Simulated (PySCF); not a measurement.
Frequency calculation, with input and output: C3H3F3O

The run: frequency calculation of C3H3F3O (3,3,3-trifluoropropanal). Method and program: B3LYP/pcSseg-1 (PySCF 2.14.0).

The run did not end well. The input sets isotopic masses.

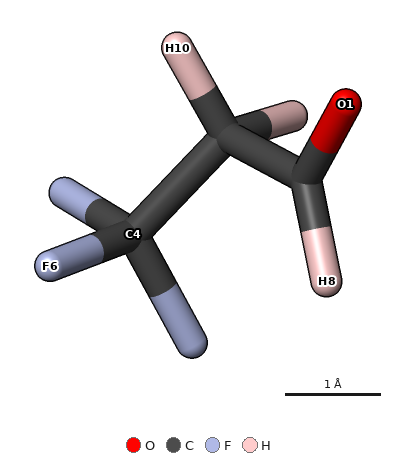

*The structure (stick view, seen at a tilt; atoms are numbered from 1 in the order of the input).*

Bond lengths as drawn: C–C 1.51 to 1.52 Å, C–F 1.35 Å, C–H 1.09 to 1.11 Å and C–O 1.20 Å.

The input:
```
{"job": {"xc": "B3LYP", "basis": "pcSseg-1", "grid": 2, "temperatures": [350, 1000], "delta": 1.0, "hess_step": 0.02, "kind": "vib", "mass_numbers": [16, 12, 12, 12, 19, 19, 19, 1, 1, 1]}, "charge": 0, "multiplicity": 1}
O      1.082358    -1.921295     0.572507
C      0.695928    -0.825714     0.882463
C      0.748140     0.359826    -0.072020
C      0.916372     1.689957     0.622653
F     -0.110572     1.939945     1.468170
F      2.050042     1.724656     1.356597
F      0.970929     2.708008    -0.256876
H      0.249631    -0.627652     1.881281
H     -0.196969     0.393434    -0.629806
H      1.557943     0.214070    -0.792101
```

The first line tells a small driver script what to run in PySCF; the rest is the geometry in Å.

Launch command:
```bash
OMP_NUM_THREADS=1 python <driver script> task.json out
```

What the run reported:

| quantity | value |
| --- | --- |
| outcome | stopped at the time limit |
| hardware | 1 CPU thread, shared host |
| wall time | 9.7 min |
| peak memory | 0.68 GiB |

Diagnosis:

The run was cut off by its time limit, so the output is incomplete.

Hardware used: one thread of Arm Neoverse V1. The machine was shared with other jobs.
